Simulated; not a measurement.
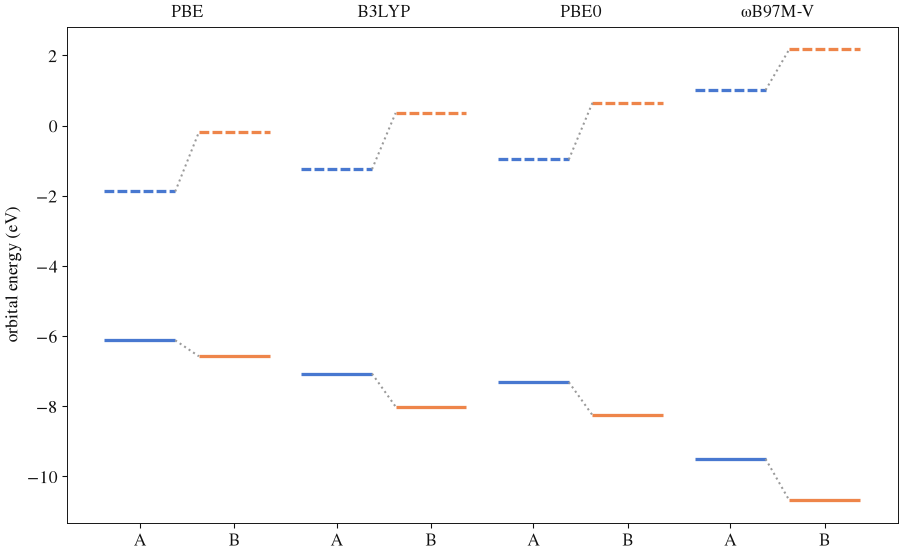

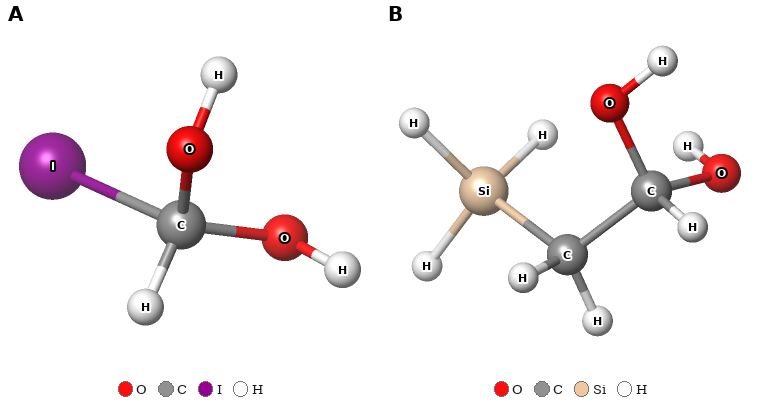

One change: A, CH₃IO₂ (SMILES OC(O)I), becomes B, C₂H₈O₂Si (SMILES OC(O)C[SiH3]). I on C is replaced by CH₅Si (bound through C). HOMO (solid) and LUMO (dashed) computed in def2-TZVPP at PBE0-D4/def2-TZVP geometries, both minima by their frequencies, gas phase. Empty levels above zero depend strongly on the basis.

Q: What does the change do to HOMO and LUMO?

A: PBE: the HOMO falls by 0.46 eV, the LUMO rises by 1.69 eV, and the separation goes from 4.24 to 6.39 eV. B3LYP: the HOMO falls by 0.94 eV, the LUMO rises by 1.60 eV, and the separation goes from 5.83 to 8.37 eV. PBE0: the HOMO falls by 0.94 eV, the LUMO rises by 1.61 eV, and the separation goes from 6.35 to 8.90 eV. ωB97M-V: the HOMO falls by 1.18 eV, the LUMO rises by 1.16 eV, and the separation goes from 10.51 to 12.85 eV.

Q: Do the functionals agree on the effect?

A: They agree on the direction for both levels; the HOMO shift lies between −1.18 and −0.46 eV and the LUMO shift between 1.16 and 1.69 eV, while the separations themselves differ by up to 6.5 eV between functionals.

Caveats: core potentials past krypton; spin-orbit coupling is left out, and with I it can shift these values; one conformer of each flexible molecule.
